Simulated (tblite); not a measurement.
# Run report: BSi3H7O3, geometry relaxation

BSi3H7O3, SMILES B[SiH]1O[SiH2]O[SiH2]O1, computed with GFN2-xTB geometry optimisation, gas phase (tblite 0.8.0).

It belongs to a series of runs on one base structure; here: H on Si replaced by BH2.

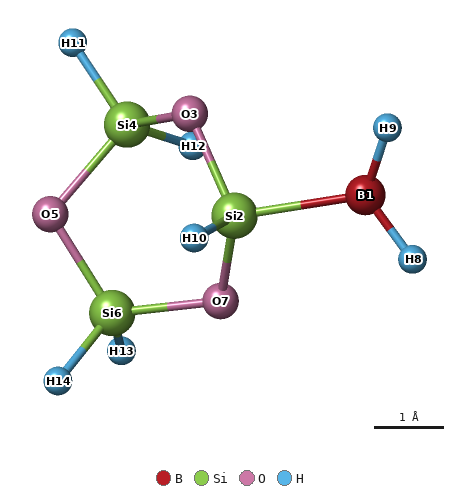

Fig. 1: The starting structure (ball-and-stick view, seen at a tilt; atoms are numbered from 1 in the order of the input). Bond lengths as drawn: B–H 1.18 to 1.19 Å, B–Si 1.96 Å, H–Si 1.46 to 1.48 Å and O–Si 1.69 to 1.73 Å.

**Input file**
```
{"job": {"kind": "relax", "xc": "GFN2-xTB", "basis": "xTB"}, "charge": 0, "multiplicity": 1}
B      2.759600     0.311300    -0.009700
Si     0.997100    -0.022100     0.772700
O      0.195000     1.466500     0.813300
Si    -1.372800     1.347100     0.108800
O     -2.215600     0.006900     0.804600
Si    -1.451400    -1.412100     0.259600
O      0.202400    -1.224800    -0.102400
H      3.434800    -0.616400    -0.277500
H      3.353900     1.276500     0.343000
H      1.240300    -0.416700     2.182600
H     -2.186600     2.533400     0.370400
H     -1.165900     1.106000    -1.316300
H     -2.095800    -1.903200    -0.967800
H     -1.695800    -2.452900     1.276600
```

The first line tells a small driver script what to run in tblite; the rest is the geometry in Å.

Launched with:
```bash
OMP_NUM_THREADS=1 python <driver script> task.json out
```

**What the program printed**
```
step      E/eV     max force
  0    -610.95138    3.060
  1    -611.33953    2.215
  2    -611.69156    1.951
  3    -611.75881    0.639
  4    -611.79749    0.414
  5    -611.83549    0.569
  6    -611.87482    0.690
  7    -611.92244    0.625
  8    -611.95496    0.471
  9    -611.98335    0.406
 10    -612.01203    0.474
 11    -612.04566    0.479
 12    -612.08037    0.407
 13    -612.10723    0.411
 14    -612.12630    0.442
 15    -612.14607    0.400
 16    -612.17081    0.499
 17    -612.20135    0.583
 18    -612.22808    0.507
 19    -612.24961    0.356
 20    -612.26391    0.267
 21    -612.27325    0.328
 22    -612.28362    0.280
 23    -612.29405    0.263
 24    -612.30419    0.286
 25    -612.31151    0.224
 26    -612.31705    0.183
 27    -612.32224    0.188
 28    -612.32781    0.195
 29    -612.33201    0.180
 30    -612.33506    0.117
 31    -612.33724    0.116
 32    -612.33926    0.117
 33    -612.34172    0.107
 34    -612.34487    0.103
 35    -612.34790    0.133
 36    -612.35032    0.115
 37    -612.35235    0.091
 38    -612.35421    0.101
 39    -612.35573    0.092
 40    -612.35703    0.094
 41    -612.35846    0.110
 42    -612.36039    0.139
 43    -612.36296    0.143
 44    -612.36542    0.111
 45    -612.36671    0.080
 46    -612.36733    0.082
 47    -612.36787    0.068
 48    -612.36873    0.073
 49    -612.36948    0.059
 50    -612.37015    0.045
 51    -612.37055    0.046
 52    -612.37081    0.041
 53    -612.37107    0.041
 54    -612.37145    0.048
 55    -612.37196    0.068
 56    -612.37251    0.070
 57    -612.37299    0.052
 58    -612.37332    0.052
 59    -612.37353    0.042
 60    -612.37373    0.032
 61    -612.37396    0.033
 62    -612.37425    0.038
 63    -612.37458    0.037
 64    -612.37482    0.031
 65    -612.37497    0.030
 66    -612.37509    0.028
 67    -612.37530    0.041
 68    -612.37568    0.063
 69    -612.37622    0.071
 70    -612.37671    0.051
 71    -612.37698    0.035
 72    -612.37713    0.039
 73    -612.37732    0.043
 74    -612.37762    0.052
 75    -612.37796    0.050
 76    -612.37823    0.032
 77    -612.37838    0.025
 78    -612.37849    0.024
 79    -612.37865    0.031
 80    -612.37890    0.036
 81    -612.37922    0.044
 82    -612.37949    0.031
 83    -612.37973    0.025
 84    -612.37986    0.023
 85    -612.37994    0.021
 86    -612.38002    0.020
 87    -612.38015    0.020
 88    -612.38028    0.024
 89    -612.38039    0.021
 90    -612.38046    0.017
 91    -612.38050    0.018
 92    -612.38055    0.021
 93    -612.38066    0.028
 94    -612.38084    0.031
 95    -612.38102    0.027
 96    -612.38116    0.022
 97    -612.38124    0.025
 98    -612.38133    0.026
 99    -612.38151    0.034
100    -612.38189    0.048
101    -612.38257    0.063
102    -612.38333    0.076
103    -612.38401    0.082
104    -612.38449    0.060
105    -612.38106    0.378
106    -612.38507    0.065
107    -612.38545    0.061
108    -612.38499    0.333
109    -612.38769    0.088
110    -612.38891    0.082
111    -612.38693    0.436
112    -612.39089    0.061
113    -612.39180    0.051
114    -612.39020    0.363
115    -612.39311    0.035
116    -612.39363    0.050
117    -612.39399    0.219
118    -612.39480    0.068
119    -612.39520    0.061
120    -612.39629    0.068
121    -612.39659    0.080
122    -612.39684    0.050
123    -612.39736    0.053
124    -612.39754    0.062
125    -612.39773    0.050
126    -612.39800    0.049
127    -612.39824    0.050
128    -612.39868    0.043
129    -612.39914    0.042
130    -612.39956    0.042
131    -612.39964    0.069
132    -612.39991    0.051
133    -612.40007    0.027
134    -612.40019    0.024
135    -612.40053    0.048
136    -612.40067    0.042
137    -612.40104    0.043
138    -612.40130    0.070
139    -612.40135    0.053
140    -612.40154    0.034
141    -612.40165    0.039
142    -612.40179    0.027
143    -612.40189    0.018
144    -612.40197    0.017
145    -612.40208    0.027
146    -612.40216    0.032
147    -612.40226    0.032
148    -612.40238    0.028
149    -612.40257    0.029
150    -612.40254    0.089
151    -612.40298    0.032
152    -612.40315    0.031
153    -612.40338    0.031
154    -612.40349    0.030
155    -612.40361    0.036
156    -612.40394    0.039
157    -612.40403    0.034
158    -612.40411    0.027
159    -612.40420    0.023
160    -612.40428    0.020
161    -612.40435    0.020
162    -612.40442    0.020
163    -612.40449    0.023
164    -612.40455    0.023
165    -612.40458    0.017
166    -612.40461    0.017
167    -612.40464    0.019
168    -612.40468    0.019
169    -612.40471    0.018
170    -612.40475    0.018
171    -612.40479    0.021
172    -612.40485    0.019
173    -612.40492    0.022
174    -612.40499    0.020
175    -612.40505    0.020
176    -612.40510    0.025
177    -612.40514    0.017
178    -612.40517    0.016
179    -612.40518    0.024
180    -612.40520    0.011
181    -612.40522    0.005
```

**Trajectory as extended XYZ (Å, eV, eV/Å), 8 of the 182 frames kept, from step=0 to step=181**
```
14
Properties=species:S:1:pos:R:3:forces:R:3 step=0 energy=-610.95138
B     2.7596    0.3113   -0.0097    0.4210  -0.2660   0.8680
Si    0.9971   -0.0221    0.7727    1.0020   0.4920  -0.8900
O     0.1950    1.4665    0.8133   -2.2570  -1.6860  -0.9600
Si   -1.3728    1.3471    0.1088    0.2950  -0.2200   1.4640
O    -2.2156    0.0069    0.8046    2.4580   0.1180  -1.8180
Si   -1.4514   -1.4121    0.2596   -0.0250  -0.0640   0.1670
O     0.2024   -1.2248   -0.1024   -1.7920   0.9150   1.6420
H     3.4348   -0.6164   -0.2775   -0.1570   0.2830  -0.2590
H     3.3539    1.2765    0.3430   -0.3140  -0.2400  -0.4290
H     1.2403   -0.4167    2.1826   -0.4790  -0.0210  -0.1250
H    -2.1866    2.5334    0.3704    0.3150  -0.3590   0.2360
H    -1.1659    1.1060   -1.3163   -0.0640   0.0730   0.0680
H    -2.0958   -1.9032   -0.9678    0.3120   0.4100   0.0360
H    -1.6958   -2.4529    1.2766    0.2860   0.5650   0.0000
14
Properties=species:S:1:pos:R:3:forces:R:3 step=26 energy=-612.31705
B     2.7896    0.1640    0.0570    0.0560   0.0550  -0.1650
Si    1.0524   -0.0567    0.8834    0.0680  -0.0430  -0.0810
O     0.1723    1.2506    0.4186    0.0240   0.0620   0.0850
Si   -1.3943    1.4097    0.0444   -0.0220  -0.0710  -0.1240
O    -2.0720   -0.0639    0.1065   -0.1000  -0.0540  -0.0610
Si   -1.3954   -1.5361    0.2306   -0.0090   0.0160  -0.0130
O     0.2082   -1.3907    0.4303   -0.0230   0.0480   0.0420
H     3.4119   -0.6544   -0.4859   -0.0050  -0.1490   0.0110
H     3.2619    1.2265    0.1009    0.1050   0.0910   0.0520
H     0.9623   -0.1142    2.3488   -0.0130   0.0770   0.1350
H    -2.0148    2.2209    1.0718   -0.0710   0.0200   0.0700
H    -1.4783    1.8412   -1.3451    0.0500   0.0430   0.0400
H    -1.5284   -2.2139   -1.0490   -0.0500  -0.0110   0.0290
H    -1.9762   -2.0833    1.4456   -0.0100  -0.0850  -0.0200
14
Properties=species:S:1:pos:R:3:forces:R:3 step=52 energy=-612.37081
B     2.7809    0.1075   -0.0111   -0.0030  -0.0020   0.0060
Si    1.0661    0.0483    0.9069   -0.0090   0.0070   0.0240
O     0.1145    1.3191    0.4808   -0.0070   0.0230  -0.0090
Si   -1.4476    1.4070    0.0569   -0.0160  -0.0110   0.0010
O    -2.0312   -0.0960   -0.1416    0.0070  -0.0150  -0.0040
Si   -1.3558   -1.5330    0.2052    0.0140   0.0020   0.0010
O     0.2001   -1.3164    0.6065    0.0020   0.0220   0.0010
H     3.2709   -0.8233   -0.5165   -0.0100   0.0020  -0.0170
H     3.4156    1.0867    0.0363    0.0110  -0.0110  -0.0210
H     1.0809    0.1122    2.3809   -0.0090  -0.0110   0.0290
H    -2.1899    1.9931    1.1618    0.0080   0.0400   0.0060
H    -1.4905    2.0478   -1.2479    0.0120  -0.0090   0.0030
H    -1.3633   -2.2965   -1.0301    0.0070  -0.0150  -0.0280
H    -2.0514   -2.0570    1.3699   -0.0060  -0.0220   0.0080
14
Properties=species:S:1:pos:R:3:forces:R:3 step=78 energy=-612.37849
B     2.7265    0.0809   -0.0319   -0.0130   0.0150  -0.0040
Si    1.0640    0.0853    0.9880   -0.0030  -0.0050  -0.0020
O     0.1082    1.3421    0.5289    0.0040   0.0130   0.0080
Si   -1.4426    1.4069    0.0613    0.0140  -0.0010  -0.0140
O    -2.0115   -0.1039   -0.1183    0.0070   0.0030  -0.0050
Si   -1.3099   -1.5361    0.2009   -0.0160  -0.0050   0.0010
O     0.2030   -1.2900    0.7214   -0.0010  -0.0140   0.0040
H     3.0961   -0.8524   -0.6295   -0.0020   0.0140   0.0000
H     3.4247    1.0166   -0.0194    0.0180  -0.0020   0.0070
H     1.0657    0.1818    2.4587    0.0220  -0.0070   0.0000
H    -2.2158    2.0251    1.1262   -0.0040   0.0090   0.0110
H    -1.4371    2.0263   -1.2551   -0.0110  -0.0150  -0.0090
H    -1.2221   -2.2412   -1.0688    0.0080  -0.0010  -0.0010
H    -2.0500   -2.1420    1.2956   -0.0230  -0.0040   0.0040
14
Properties=species:S:1:pos:R:3:forces:R:3 step=103 energy=-612.38401
B     2.6866    0.0990   -0.0625    0.0240  -0.0120  -0.0150
Si    1.0643    0.0763    1.0233   -0.0190  -0.0130  -0.0110
O     0.0969    1.3406    0.6011    0.0090   0.0000   0.0040
Si   -1.4242    1.4059    0.0438    0.0010  -0.0270  -0.0050
O    -1.9946   -0.1072   -0.1157    0.0040  -0.0290   0.0190
Si   -1.3074   -1.5409    0.2287    0.0220  -0.0150  -0.0240
O     0.1916   -1.2990    0.7933   -0.0290   0.0150   0.0050
H     2.9564   -0.7086   -0.8659   -0.0560   0.0440   0.0400
H     3.4763    0.9392    0.1222    0.0280   0.0060  -0.0040
H     1.1201    0.1635    2.4926   -0.0120   0.0090  -0.0080
H    -2.2538    2.0714    1.0374    0.0400  -0.0200   0.0020
H    -1.3546    1.9731   -1.2956    0.0020  -0.0030   0.0030
H    -1.1717   -2.2529   -1.0334   -0.0100   0.0050  -0.0180
H    -2.0866   -2.1606    1.2885   -0.0030   0.0390   0.0120
14
Properties=species:S:1:pos:R:3:forces:R:3 step=129 energy=-612.39914
B     2.6286    0.1408   -0.0800    0.0270   0.0200  -0.0090
Si    1.0619    0.0697    1.0827   -0.0100  -0.0290   0.0090
O     0.1031    1.3386    0.6562    0.0000   0.0030  -0.0140
Si   -1.3781    1.3789    0.0021   -0.0150   0.0060   0.0210
O    -1.9273   -0.1367   -0.1906   -0.0180  -0.0100  -0.0160
Si   -1.2850   -1.5617    0.2560    0.0250   0.0310   0.0130
O     0.2007   -1.3135    0.8498    0.0180   0.0020   0.0000
H     2.6202   -0.2423   -1.1852    0.0040   0.0070   0.0220
H     3.6239    0.6175    0.3070   -0.0130  -0.0280  -0.0050
H     1.0858    0.1622    2.5501    0.0090   0.0110  -0.0060
H    -2.2520    2.0323    0.9642    0.0020   0.0100  -0.0160
H    -1.2398    1.9395   -1.3341   -0.0080   0.0020   0.0040
H    -1.1346   -2.3484   -0.9572   -0.0030  -0.0010  -0.0210
H    -2.1079   -2.0775    1.3367   -0.0190  -0.0250   0.0180
14
Properties=species:S:1:pos:R:3:forces:R:3 step=155 energy=-612.40361
B     2.6423    0.1333   -0.0751   -0.0210  -0.0190   0.0150
Si    1.0595    0.1139    1.0677   -0.0130   0.0090  -0.0100
O     0.0756    1.3618    0.6357   -0.0020   0.0030   0.0050
Si   -1.4113    1.3767   -0.0067    0.0030  -0.0030   0.0150
O    -1.9463   -0.1505   -0.1599   -0.0030  -0.0060  -0.0040
Si   -1.2653   -1.5617    0.2702    0.0050  -0.0060   0.0030
O     0.2284   -1.2874    0.8346    0.0040  -0.0030   0.0000
H     2.5773    0.1162   -1.2408    0.0080  -0.0020  -0.0350
H     3.7107    0.1674    0.3937    0.0240   0.0060   0.0160
H     1.0834    0.2226    2.5342   -0.0080   0.0130  -0.0030
H    -2.2896    2.0427    0.9424    0.0070  -0.0020  -0.0010
H    -1.2938    1.9173   -1.3537   -0.0030  -0.0150   0.0110
H    -1.1155   -2.3447   -0.9475   -0.0060   0.0130  -0.0010
H    -2.0561   -2.1081    1.3629    0.0060   0.0110  -0.0120
14
Properties=species:S:1:pos:R:3:forces:R:3 step=181 energy=-612.40522
B     2.6687    0.1140   -0.0623   -0.0020  -0.0030  -0.0040
Si    1.0585    0.1234    1.0411    0.0010   0.0010   0.0000
O     0.0843    1.3679    0.5820    0.0010  -0.0020   0.0000
Si   -1.4297    1.3803    0.0058    0.0000   0.0020   0.0050
O    -1.9694   -0.1461   -0.1310   -0.0010   0.0020   0.0010
Si   -1.2678   -1.5580    0.2617    0.0010   0.0000   0.0010
O     0.2300   -1.2804    0.8131    0.0020   0.0000   0.0000
H     2.6473    0.0107   -1.2264    0.0010   0.0020   0.0030
H     3.7190    0.2130    0.4395    0.0030   0.0010  -0.0010
H     1.0631    0.2523    2.5070   -0.0040  -0.0020  -0.0010
H    -2.2698    2.0427    0.9912    0.0000  -0.0020  -0.0020
H    -1.3638    1.9220   -1.3431    0.0000  -0.0010  -0.0020
H    -1.1320   -2.3129   -0.9750    0.0030   0.0010   0.0000
H    -2.0391   -2.1294    1.3541   -0.0030   0.0020   0.0010
```

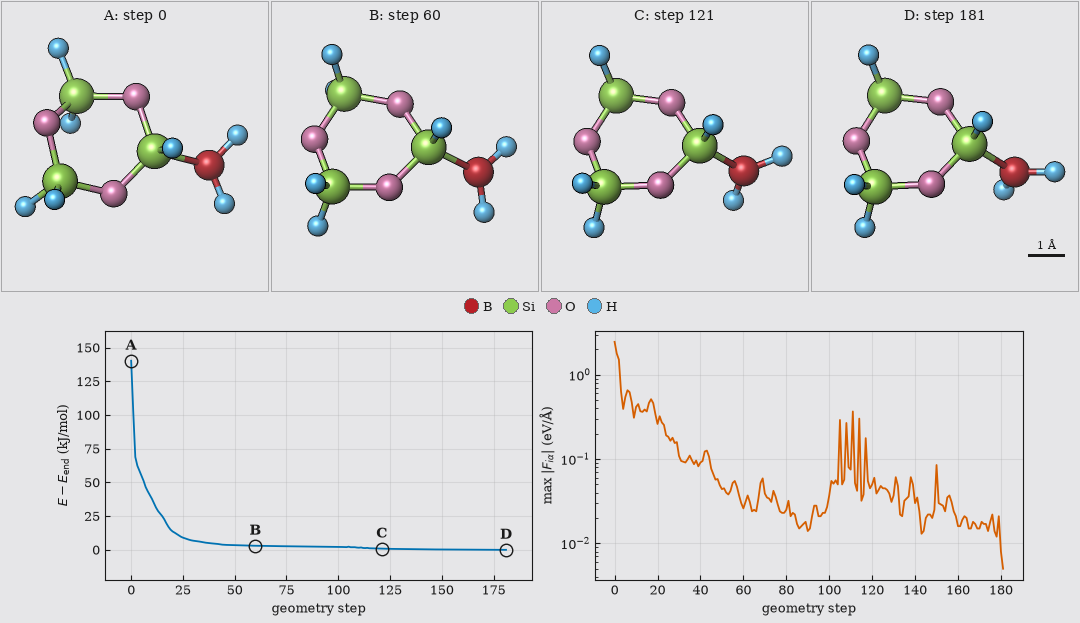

Fig. 2: Frames of the relaxation (ball-and-stick view, seen at a tilt) above the curves, on which the letters mark them (steps are counted from 0).

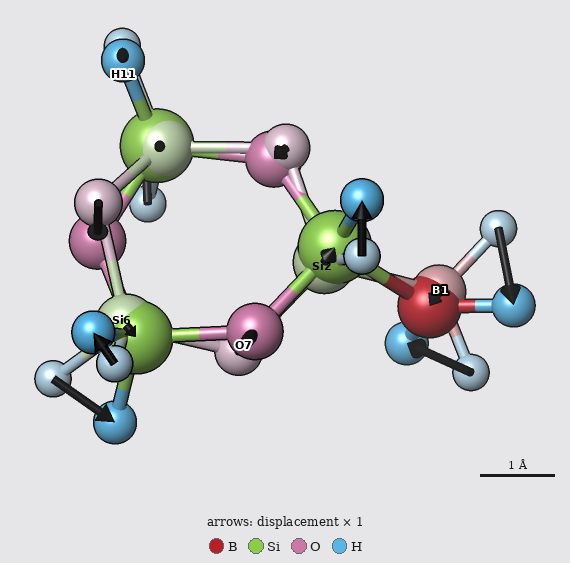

Fig. 3: Start (faint) and end (solid) with the displacements as black arrows, at true length (ball-and-stick view, seen at a tilt). The two geometries are laid on each other by the best rigid fit. After 181 geometry steps the energy has fallen by 140.3 kJ/mol. The largest force component goes from 2.5 to 0.005 eV/Å. The atom that moves furthest after the best rigid fit is H8 (1.35 Å). Largest moves by element: H 1.35 Å, O 0.99 Å, Si 0.31 Å, B 0.25 Å. Among the contacts that change: Si4–O5 1.729 → 1.625 Å, O3–Si4 1.723 → 1.620 Å, O5–Si6 1.701 → 1.625 Å, Si2–O3 1.691 → 1.646 Å. Among the angles that change: Si4–O5–Si6 107.4° → 130.7°, Si2–O3–Si4 111.1° → 131.2°, B1–Si2–H10 106.1° → 124.1°. (Atoms are counted from 1 in the order of the input.)

**Key numbers**

- outcome: converged
- total energy: −612.4052 eV
- hardware: 1 CPU thread, shared host
- wall time: 1.4 s
- peak memory: 0.18 GiB

Hardware: one thread of Arm Neoverse V1. The machine was shared with other jobs.
